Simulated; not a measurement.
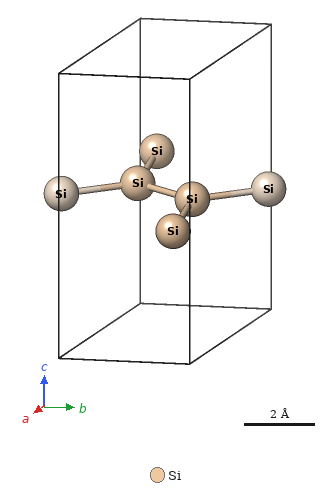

**Figure 1.** The input geometry (ball-and-stick view of the cell of the calculation, with the vacuum cut short, seen slightly off an axis; neighbours outside the cell are drawn fainter). An atom can appear more than once, as a periodic image. Near neighbours in the periodic cell (some may lie outside the picture): Si has 1 Si at 2.29 Å; Si has 3 Si at 2.29 to 2.31 Å.

## Si: geometry relaxation (part 1 of 2)

Si (slab, 4 atoms in the cell), computed with DFT, PBE, all-electron LAPW.

The run did not end well.

Input:
```yaml
crystal:
  lattice:
    - [9.4759515534, 0.0, 0.0]
    - [0.0, 3.8685410222, 0.0]
    - [0.0, 0.0, 17.1168]
  atoms:
    - { symbol: Si, position: [0.8005497932, 0.75, 0.462601771] }
    - { symbol: Si, position: [0.5657294907, 0.75, 0.4950211931] }
    - { symbol: Si, position: [0.4342704941, 0.25, 0.5049787723] }
    - { symbol: Si, position: [0.199450222, 0.25, 0.5373982637] }
  symmetry: { detect: false }
kpoints:
  mp_grid: { grid: [2, 6, 1] }
scf:
  occupations: { method: fermi_dirac, width: 0.05 }
hamiltonian:
  xc: pbe
  pseudopotentials: { kind: all_electron, lapw: { basis_error: 0.001 } }
output:
  forces: true
  stress: true
  eigenvalues: true
relax:
  f_tol: 0.01
  max_steps: 12
efield:
  axis: 3
  amplitude: 0
  dipole_correction: true
```

Launched with:
```bash
dft run input.yaml --threads 1 --pin off --max-ram 3584MiB --backend cpu --events-out ev --progress --plain --runs-dir out
```

Log:
```
The last accepted step is kept in [file] (removed where the run ends without a failure and the disk answers)
LAPW: plane waves up to 8.255 Å⁻¹, error target 1.0e-3 eV per atom; small_component_spin mean_spin; Si in spheres of 1.112 Å, 12 of its electrons in bands, Dirac shells [] (how accurate: hamiltonian.pseudopotentials.lapw.basis_error, Limitations)
the start keeps a symmetry that the run doesn't impose, so 4 atoms are moved at random by 1.00e-2 Å, to let the relaxation leave a saddle point. relax.escape_saddle: false keeps them in place
Engine: dft, x86_64-unknown-linux-gnu
Pseudopotentials: kind: all_electron
Pseudopotential: Si, LAPW, valence charge 12, lapw/all_electron/scalar/gaussian/Si, Koelling and Harmon's equation, gaussian nucleus
Functional definition: PBE
  parameter kappa = 0.804
  parameter beta = 0.06672455060314922
  exchange = pbe_x(kappa = kappa, mu = beta*pi^2/3)
  correlation = pbe_c(beta = beta)
Crystal: 4 atoms, lattice volume = 627.469 Å³
Basis set: ecut = 259.62414505931145 eV, 5927 PW (Γ), exchange–correlation at level 2
Bands: 29, of which v1, the nominal top of the filled ones, is band 24 counted from 1 (23 counted from 0)
Symmetry: 1 space group operations
k-points: 8 of 12 (time reversal used)
Non-local potential: Si, projectors of the file, none
Initial density: superposition of atomic densities (neutral atoms: chi_scale 0, normalization atom)
Initial wavefunctions: plane waves of lowest kinetic energy (no species holds an atomic orbital)
Functional: x = pbe(κ = 0.804, μ = 0.2195149727645171), c = pbe(β = 0.06672455060314922)
iter 1 solved again at ethr=7.06e-3 eV; its pass at ethr=1.00e-1 eV (dr2=3.39e0 eV) is discarded
SCF iter   1: F=—  HF=-31563.333935 eV  |F-HF|=—  |Δ(HF+E_count)|=         —  Δρ=1.45e-2  dr2=3.51e0  ethr=7.06e-3  p=0.000 e·Å  D=2.94e-9 V/Å  ΔV_dip=-0.00 eV  dr2_dipole=9.97e-6  V_vac-E_F(+/−)=5.65/5.65 eV  ⟨swp⟩=3.9  Hψ=1478  notcnv=0
efield: sawtooth ramp at fractional position 0.9502 (placed from the atoms, in the widest stretch of the axis that holds none; the zero of the levels goes with the place), width 0.1000; the density the first Hamiltonian is built on has a dipole p = 0.000 e·Å; the dipole correction subtracts the counter field D = 1.40e-9 V/Å, which shifts the + side's vacuum level by -0.00 eV against the − side's; the planar-averaged density in the ramp window peaks in size at 2.9e-7 e/Å³
preconditioner: auto → LDOS  [metal: Δε(μ)=0.055 eV  Ē_g=6.226 eV  σ=0.050 eV  W_gap=0.27  n_scr=50 (ndim 8)  ℏωp=5.9 eV  f_vac=0.717  D(μ)=8.62/eV (n_scr^D=32)  β→1.0]
SCF iter   2: F=—  HF=-31562.387955 eV  |F-HF|=—  |Δ(HF+E_count)|=   9.46e-1  Δρ=5.74e-3  dr2=4.31e-1  ethr=7.06e-3  p=-0.000 e·Å  D=-6.44e-5 V/Å  ΔV_dip=0.00 eV  dr2_dipole=1.55e-7  V_vac-E_F(+/−)=5.18/5.18 eV  ⟨swp⟩=3.0  Hψ=692  notcnv=0
SCF iter   3: F=—  HF=-31562.509848 eV  |F-HF|=—  |Δ(HF+E_count)|=   1.22e-1  Δρ=2.62e-3  dr2=1.60e-1  ethr=8.98e-4  p=-0.000 e·Å  D=-8.54e-5 V/Å  ΔV_dip=0.00 eV  dr2_dipole=6.11e-8  V_vac-E_F(+/−)=5.05/5.04 eV  ⟨swp⟩=3.1  Hψ=664  notcnv=0  defer=1
iter 4 solved again at ethr=7.60e-6 eV; its pass at ethr=3.34e-4 eV (dr2=3.65e-3 eV) is discarded
SCF iter   4: F=—  HF=-31562.515589 eV  |F-HF|=—  |Δ(HF+E_count)|=         —  Δρ=7.10e-4  dr2=3.64e-3  ethr=7.60e-6  p=-0.000 e·Å  D=-1.05e-4 V/Å  ΔV_dip=0.00 eV  dr2_dipole=1.82e-10  V_vac-E_F(+/−)=4.95/4.94 eV  ⟨swp⟩=3.0  Hψ=1191  notcnv=0
the basis was enlarged: its passes take 515.7 KiB over the memory plan, 1 of 1 planned eigensolver slots
SCF iter   5: F=—  HF=-31562.518455 eV  |F-HF|=—  |Δ(HF+E_count)|=   2.87e-3  Δρ=2.75e-4  dr2=1.46e-3  ethr=7.57e-6  p=-0.000 e·Å  D=-1.13e-4 V/Å  ΔV_dip=0.00 eV  dr2_dipole=9.81e-9  V_vac-E_F(+/−)=4.95/4.95 eV  ⟨swp⟩=3.0  Hψ=681  notcnv=0
SCF iter   6: F=—  HF=-31562.518364 eV  |F-HF|=—  |Δ(HF+E_count)|=   9.17e-5  Δρ=5.86e-5  dr2=5.52e-5  ethr=3.05e-6  p=-0.000 e·Å  D=-1.09e-4 V/Å  ΔV_dip=0.00 eV  dr2_dipole=7.68e-10  V_vac-E_F(+/−)=4.96/4.95 eV  ⟨swp⟩=2.0  Hψ=608  notcnv=0
SCF iter   7: F=—  HF=-31562.518381 eV  |F-HF|=—  |Δ(HF+E_count)|=   1.69e-5  Δρ=2.22e-5  dr2=6.92e-6  ethr=1.15e-7  p=-0.000 e·Å  D=-1.06e-4 V/Å  ΔV_dip=0.00 eV  dr2_dipole=1.27e-10  V_vac-E_F(+/−)=4.96/4.96 eV  ⟨swp⟩=3.0  Hψ=680  notcnv=0
SCF iter   8: F=-31562.518384 eV  HF=-31562.518384 eV  |F-HF|=1.36e-7  |Δ(HF+E_count)|=   3.60e-6  Δρ=5.77e-6  dr2=4.06e-7  ethr=1.44e-8  p=-0.000 e·Å  D=-1.04e-4 V/Å  ΔV_dip=0.00 eV  dr2_dipole=6.53e-13  V_vac-E_F(+/−)=4.97/4.96 eV  ⟨swp⟩=3.0  Hψ=680  notcnv=0
SCF 1 converged in 8 iterations: F = -31562.518384 eV  dr2 = 4.06e-7
relax step   1: F+E_penalty+E_count = -31562.51838431 eV  Δ(F+E_penalty+E_count) = +0.000e0 eV  max|allowed force component| = 1.071e-1 eV/Å  Δτ_max = 0.0000 Å  (8 SCF iters, dr2 threshold 2.50e-6 eV, accepted)
Initial density: handed on by an earlier stage of this run
Initial wavefunctions: those handed on with the density
iter 1 solved again at ethr=5.58e-6 eV; its pass at ethr=1.00e-1 eV (dr2=2.68e-3 eV) is discarded
SCF iter   1: F=—  HF=-31562.522215 eV  |F-HF|=—  |Δ(HF+E_count)|=         —  Δρ=3.46e-4  dr2=2.93e-3  ethr=5.58e-6  p=-0.000 e·Å  D=-1.19e-4 V/Å  ΔV_dip=0.00 eV  dr2_dipole=8.94e-6  V_vac-E_F(+/−)=4.97/4.97 eV  ⟨swp⟩=4.0  Hψ=1378  notcnv=0
efield: sawtooth ramp at fractional position 0.9502 (handed on by an earlier solve), width 0.1000; the density the first Hamiltonian is built on has a dipole p = -0.000 e·Å; the dipole correction subtracts the counter field D = -1.19e-4 V/Å, which shifts the + side's vacuum level by +0.00 eV against the − side's; the planar-averaged density in the ramp window peaks in size at 4.9e-8 e/Å³
preconditioner: auto → LDOS  [metal: Δε(μ)=0.064 eV  Ē_g=5.918 eV  σ=0.050 eV  W_gap=0.31  n_scr=50 (ndim 8)  ℏωp=5.9 eV  f_vac=0.732  D(μ)=7.96/eV (n_scr^D=28)  β→1.0]
SCF iter   2: F=—  HF=-31562.521721 eV  |F-HF|=—  |Δ(HF+E_count)|=   4.93e-4  Δρ=1.45e-4  dr2=3.75e-4  ethr=5.58e-6  p=-0.000 e·Å  D=-8.39e-5 V/Å  ΔV_dip=0.00 eV  dr2_dipole=1.63e-6  V_vac-E_F(+/−)=4.97/4.97 eV  ⟨swp⟩=2.5  Hψ=613  notcnv=0
SCF iter   3: F=—  HF=-31562.521811 eV  |F-HF|=—  |Δ(HF+E_count)|=   8.95e-5  Δρ=6.36e-5  dr2=1.04e-4  ethr=7.82e-7  p=-0.000 e·Å  D=-5.91e-5 V/Å  ΔV_dip=0.00 eV  dr2_dipole=3.49e-7  V_vac-E_F(+/−)=4.97/4.97 eV  ⟨swp⟩=2.1  Hψ=610  notcnv=0
iter 4 solved again at ethr=1.26e-8 eV; its pass at ethr=2.17e-7 eV (dr2=6.04e-6 eV) is discarded
SCF iter   4: F=—  HF=-31562.521819 eV  |F-HF|=—  |Δ(HF+E_count)|=   8.07e-6  Δρ=2.06e-5  dr2=6.01e-6  ethr=1.26e-8  p=-0.000 e·Å  D=-4.27e-5 V/Å  ΔV_dip=0.00 eV  dr2_dipole=6.50e-9  V_vac-E_F(+/−)=4.97/4.97 eV  ⟨swp⟩=2.2  Hψ=1111  notcnv=0
SCF iter   5: F=-31562.521821 eV  HF=-31562.521821 eV  |F-HF|=1.86e-7  |Δ(HF+E_count)|=   1.60e-6  Δρ=5.37e-6  dr2=3.52e-7  ethr=1.25e-8  p=-0.000 e·Å  D=-3.58e-5 V/Å  ΔV_dip=0.00 eV  dr2_dipole=1.96e-12  V_vac-E_F(+/−)=4.97/4.97 eV  ⟨swp⟩=2.5  Hψ=613  notcnv=0
SCF 2 converged in 5 iterations: F = -31562.521821 eV  dr2 = 3.52e-7
relax step   2: F+E_penalty+E_count = -31562.52182072 eV  Δ(F+E_penalty+E_count) = -3.436e-3 eV  max|allowed force component| = 5.819e-2 eV/Å  Δτ_max = 0.0166 Å  (5 SCF iters, dr2 threshold 7.17e-7 eV, accepted)
SCF iter   1: F=—  HF=-31562.528051 eV  |F-HF|=—  |Δ(HF+E_count)|=         —  Δρ=9.22e-4  dr2=6.33e-3  ethr=5.74e-4  p=-0.000 e·Å  D=-4.83e-5 V/Å  ΔV_dip=0.00 eV  dr2_dipole=6.71e-6  V_vac-E_F(+/−)=4.96/4.96 eV  ⟨swp⟩=4.4  Hψ=860  notcnv=0
efield: sawtooth ramp at fractional position 0.9502 (handed on by an earlier solve), width 0.1000; the density the first Hamiltonian is built on has a dipole p = -0.000 e·Å; the dipole correction subtracts the counter field D = -4.86e-5 V/Å, which shifts the + side's vacuum level by +0.00 eV against the − side's; the planar-averaged density in the ramp window peaks in size at 6.6e-8 e/Å³
preconditioner: auto → LDOS  [metal: Δε(μ)=0.085 eV  Ē_g=5.928 eV  σ=0.050 eV  W_gap=0.38  n_scr=50 (ndim 8)  ℏωp=5.9 eV  f_vac=0.732  D(μ)=7.76/eV (n_scr^D=28)  β→1.0]
iter 2 solved again at ethr=1.20e-6 eV; its pass at ethr=1.32e-5 eV (dr2=5.78e-4 eV) is discarded
SCF iter   2: F=—  HF=-31562.528681 eV  |F-HF|=—  |Δ(HF+E_count)|=   6.29e-4  Δρ=2.61e-4  dr2=5.80e-4  ethr=1.20e-6  p=-0.000 e·Å  D=-1.26e-5 V/Å  ΔV_dip=0.00 eV  dr2_dipole=1.41e-6  V_vac-E_F(+/−)=4.96/4.96 eV  ⟨swp⟩=2.0  Hψ=1184  notcnv=0
SCF iter   3: F=—  HF=-31562.528830 eV  |F-HF|=—  |Δ(HF+E_count)|=   1.49e-4  Δρ=9.65e-5  dr2=1.70e-4  ethr=1.20e-6  p=0.000 e·Å  D=6.53e-6 V/Å  ΔV_dip=-0.00 eV  dr2_dipole=4.60e-7  V_vac-E_F(+/−)=4.96/4.96 eV  ⟨swp⟩=3.0  Hψ=660  notcnv=0
SCF iter   4: F=—  HF=-31562.528844 eV  |F-HF|=—  |Δ(HF+E_count)|=   1.38e-5  Δρ=4.96e-5  dr2=4.93e-5  ethr=3.54e-7  p=0.000 e·Å  D=1.76e-5 V/Å  ΔV_dip=-0.00 eV  dr2_dipole=1.34e-7  V_vac-E_F(+/−)=4.96/4.96 eV  ⟨swp⟩=2.4  Hψ=611  notcnv=0
SCF iter   5: F=—  HF=-31562.528846 eV  |F-HF|=—  |Δ(HF+E_count)|=   2.50e-6  Δρ=1.63e-5  dr2=5.53e-6  ethr=1.03e-7  p=0.000 e·Å  D=2.53e-5 V/Å  ΔV_dip=-0.00 eV  dr2_dipole=1.51e-8  V_vac-E_F(+/−)=4.96/4.96 eV  ⟨swp⟩=2.5  Hψ=612  notcnv=0
SCF iter   6: F=—  HF=-31562.528848 eV  |F-HF|=—  |Δ(HF+E_count)|=   1.62e-6  Δρ=4.04e-6  dr2=3.29e-7  ethr=1.15e-8  p=0.000 e·Å  D=2.91e-5 V/Å  ΔV_dip=-0.00 eV  dr2_dipole=4.84e-11  V_vac-E_F(+/−)=4.96/4.96 eV  ⟨swp⟩=2.9  Hψ=622  notcnv=0
SCF iter   7: F=-31562.528848 eV  HF=-31562.528848 eV  |F-HF|=2.27e-8  |Δ(HF+E_count)|=   1.67e-7  Δρ=8.91e-7  dr2=1.08e-8  ethr=6.84e-10  p=0.000 e·Å  D=2.96e-5 V/Å  ΔV_dip=-0.00 eV  dr2_dipole=2.76e-11  V_vac-E_F(+/−)=4.96/4.96 eV  ⟨swp⟩=2.9  Hψ=627  notcnv=0
SCF 3 converged in 7 iterations: F = -31562.528848 eV  dr2 = 1.08e-8
relax step   3: F+E_penalty+E_count = -31562.52884829 eV  Δ(F+E_penalty+E_count) = -7.028e-3 eV  max|allowed force component| = 6.777e-2 eV/Å  Δτ_max = 0.0620 Å  (7 SCF iters, dr2 threshold 2.12e-7 eV, accepted)
SCF iter   1: F=—  HF=-31562.531404 eV  |F-HF|=—  |Δ(HF+E_count)|=         —  Δρ=2.69e-3  dr2=3.97e-2  ethr=1.22e-3  p=0.000 e·Å  D=1.83e-5 V/Å  ΔV_dip=-0.00 eV  dr2_dipole=4.85e-9  V_vac-E_F(+/−)=4.89/4.89 eV  ⟨swp⟩=4.9  Hψ=939  notcnv=0
efield: sawtooth ramp at fractional position 0.9502 (handed on by an earlier solve), width 0.1000; the density the first Hamiltonian is built on has a dipole p = 0.000 e·Å; the dipole correction subtracts the counter field D = 1.88e-5 V/Å, which shifts the + side's vacuum level by -0.00 eV against the − side's; the planar-averaged density in the ramp window peaks in size at 8.7e-8 e/Å³
preconditioner: auto → LDOS  [metal: Δε(μ)=0.107 eV  Ē_g=5.805 eV  σ=0.050 eV  W_gap=0.42  n_scr=50 (ndim 8)  ℏωp=5.9 eV  f_vac=0.730  D(μ)=4.74/eV (n_scr^D=16)  β→1.0]
iter 2 solved again at ethr=3.55e-6 eV; its pass at ethr=8.28e-5 eV (dr2=1.70e-3 eV) is discarded
SCF iter   2: F=—  HF=-31562.530714 eV  |F-HF|=—  |Δ(HF+E_count)|=   6.90e-4  Δρ=5.83e-4  dr2=1.77e-3  ethr=3.55e-6  p=0.000 e·Å  D=2.61e-5 V/Å  ΔV_dip=-0.00 eV  dr2_dipole=1.71e-9  V_vac-E_F(+/−)=4.91/4.91 eV  ⟨swp⟩=3.0  Hψ=1186  notcnv=0
SCF iter   3: F=—  HF=-31562.532166 eV  |F-HF|=—  |Δ(HF+E_count)|=   1.45e-3  Δρ=2.00e-4  dr2=3.40e-4  ethr=3.55e-6  p=0.000 e·Å  D=2.91e-5 V/Å  ΔV_dip=-0.00 eV  dr2_dipole=8.61e-11  V_vac-E_F(+/−)=4.91/4.91 eV  ⟨swp⟩=3.1  Hψ=672  notcnv=0
SCF iter   4: F=—  HF=-31562.532179 eV  |F-HF|=—  |Δ(HF+E_count)|=   1.23e-5  Δρ=5.98e-5  dr2=3.56e-5  ethr=7.07e-7  p=0.000 e·Å  D=2.92e-5 V/Å  ΔV_dip=-0.00 eV  dr2_dipole=1.13e-11  V_vac-E_F(+/−)=4.91/4.91 eV  ⟨swp⟩=3.0  Hψ=639  notcnv=0
SCF iter   5: F=—  HF=-31562.532191 eV  |F-HF|=—  |Δ(HF+E_count)|=   1.22e-5  Δρ=1.70e-5  dr2=3.13e-6  ethr=7.41e-8  p=0.000 e·Å  D=3.00e-5 V/Å  ΔV_dip=-0.00 eV  dr2_dipole=5.61e-13  V_vac-E_F(+/−)=4.91/4.91 eV  ⟨swp⟩=2.9  Hψ=621  notcnv=0
SCF iter   6: F=-31562.532192 eV  HF=-31562.532192 eV  |F-HF|=6.32e-8  |Δ(HF+E_count)|=   1.36e-6  Δρ=3.15e-6  dr2=1.58e-7  ethr=6.51e-9  p=0.000 e·Å  D=3.02e-5 V/Å  ΔV_dip=-0.00 eV  dr2_dipole=1.80e-14  V_vac-E_F(+/−)=4.91/4.92 eV  ⟨swp⟩=3.0  Hψ=677  notcnv=0
SCF 4 converged in 6 iterations: F = -31562.532192 eV  dr2 = 1.58e-7
relax step   4: F+E_penalty+E_count = -31562.53219213 eV  Δ(F+E_penalty+E_count) = -3.344e-3 eV  max|allowed force component| = 2.906e-1 eV/Å  Δτ_max = 0.1980 Å  (6 SCF iters, dr2 threshold 1.35e-6 eV, accepted)
SCF iter   1: F=—  HF=-31562.547182 eV  |F-HF|=—  |Δ(HF+E_count)|=         —  Δρ=8.83e-4  dr2=1.73e-2  ethr=5.86e-5  p=0.000 e·Å  D=9.13e-6 V/Å  ΔV_dip=-0.00 eV  dr2_dipole=2.07e-6  V_vac-E_F(+/−)=4.92/4.92 eV  ⟨swp⟩=4.2  Hψ=1017  notcnv=0
efield: sawtooth ramp at fractional position 0.9502 (handed on by an earlier solve), width 0.1000; the density the first Hamiltonian is built on has a dipole p = 0.000 e·Å; the dipole correction subtracts the counter field D = 9.63e-6 V/Å, which shifts the + side's vacuum level by -0.00 eV against the − side's; the planar-averaged density in the ramp window peaks in size at 2.0e-8 e/Å³
preconditioner: auto → LDOS  [insulator: Δε(μ)=0.139 eV  Ē_g=5.872 eV  σ=0.050 eV  W_gap=0.57  n_scr=50 (ndim 8)  ℏωp=5.9 eV  f_vac=0.732  D(μ)=5.46/eV (n_scr^D=16)  ε∞_Penn≈2.0  β→1.0]
iter 2 solved again at ethr=2.31e-6 eV; its pass at ethr=3.61e-5 eV (dr2=1.11e-3 eV) is discarded
SCF iter   2: F=—  HF=-31562.544121 eV  |F-HF|=—  |Δ(HF+E_count)|=   3.06e-3  Δρ=2.83e-4  dr2=1.08e-3  ethr=2.31e-6  p=-0.000 e·Å  D=-1.07e-5 V/Å  ΔV_dip=0.00 eV  dr2_dipole=1.43e-7  V_vac-E_F(+/−)=4.92/4.91 eV  ⟨swp⟩=2.4  Hψ=1104  notcnv=0
SCF iter   3: F=—  HF=-31562.544481 eV  |F-HF|=—  |Δ(HF+E_count)|=   3.60e-4  Δρ=1.14e-4  dr2=2.48e-4  ethr=2.25e-6  p=-0.000 e·Å  D=-2.66e-5 V/Å  ΔV_dip=0.00 eV  dr2_dipole=1.35e-8  V_vac-E_F(+/−)=4.92/4.92 eV  ⟨swp⟩=3.0  Hψ=629  notcnv=0
SCF iter   4: F=-31562.544484 eV  HF=-31562.544485 eV  |F-HF|=6.15e-7  |Δ(HF+E_count)|=   4.32e-6  Δρ=2.69e-5  dr2=1.02e-5  ethr=5.16e-7  p=-0.000 e·Å  D=-2.91e-5 V/Å  ΔV_dip=0.00 eV  dr2_dipole=2.11e-10  V_vac-E_F(+/−)=4.92/4.92 eV  ⟨swp⟩=2.5  Hψ=613  notcnv=0
SCF 5 converged in 4 iterations: F = -31562.544484 eV  dr2 = 1.02e-5
relax step   5: F+E_penalty+E_count = -31562.54448441 eV  Δ(F+E_penalty+E_count) = -1.229e-2 eV  max|allowed force component| = 4.363e-2 eV/Å  Δτ_max = 0.0428 Å  (4 SCF iters, dr2 threshold 8.45e-5 eV, accepted)
iter 1 solved again at ethr=2.07e-8 eV; its pass at ethr=1.00e-1 eV (dr2=9.93e-6 eV) is discarded
SCF iter   1: F=—  HF=-31562.544485 eV  |F-HF|=—  |Δ(HF+E_count)|=         —  Δρ=2.66e-5  dr2=9.89e-6  ethr=2.07e-8  p=-0.000 e·Å  D=-2.91e-5 V/Å  ΔV_dip=0.00 eV  dr2_dipole=2.82e-10  V_vac-E_F(+/−)=4.92/4.92 eV  ⟨swp⟩=2.0  Hψ=888  notcnv=0
efield: sawtooth ramp at fractional position 0.9502 (handed on by an earlier solve), width 0.1000; the density the first Hamiltonian is built on has a dipole p = -0.000 e·Å; the dipole correction subtracts the counter field D = -2.86e-5 V/Å, which shifts the + side's vacuum level by +0.00 eV against the − side's; the planar-averaged density in the ramp window peaks in size at 8.7e-8 e/Å³
preconditioner: auto → LDOS  [insulator: Δε(μ)=0.126 eV  Ē_g=5.857 eV  σ=0.050 eV  W_gap=0.53  n_scr=50 (ndim 8)  ℏωp=5.9 eV  f_vac=0.732  D(μ)=5.62/eV (n_scr^D=16)  ε∞_Penn≈2.0  β→1.0]
SCF iter   2: F=—  HF=-31562.544489 eV  |F-HF|=—  |Δ(HF+E_count)|=   4.19e-6  Δρ=1.45e-5  dr2=3.55e-6  ethr=2.06e-8  p=-0.000 e·Å  D=-3.03e-5 V/Å  ΔV_dip=0.00 eV  dr2_dipole=1.85e-11  V_vac-E_F(+/−)=4.92/4.92 eV  ⟨swp⟩=3.0  Hψ=650  notcnv=0
SCF iter   3: F=—  HF=-31562.544490 eV  |F-HF|=—  |Δ(HF+E_count)|=   1.46e-7  Δρ=6.28e-6  dr2=7.40e-7  ethr=7.40e-9  p=-0.000 e·Å  D=-3.03e-5 V/Å  ΔV_dip=0.00 eV  dr2_dipole=1.15e-11  V_vac-E_F(+/−)=4.92/4.92 eV  ⟨swp⟩=2.2  Hψ=610  notcnv=0
SCF iter   4: F=-31562.544490 eV  HF=-31562.544490 eV  |F-HF|=9.22e-8  |Δ(HF+E_count)|=   3.92e-7  Δρ=2.27e-6  dr2=8.05e-8  ethr=1.54e-9  p=-0.000 e·Å  D=-3.03e-5 V/Å  ΔV_dip=0.00 eV  dr2_dipole=1.95e-12  V_vac-E_F(+/−)=4.92/4.92 eV  ⟨swp⟩=2.2  Hψ=610  notcnv=0
SCF 6 converged in 4 iterations: F = -31562.544490 eV  dr2 = 8.05e-8
```

Timing: the run behind this (4 atoms in its input) was stopped at its time limit after 5.2 min of wall time on one thread of Intel Xeon Platinum 8488C (Sapphire Rapids), with a peak memory of 1 GiB. The host was shared, so the time is rough. The program was a development build.
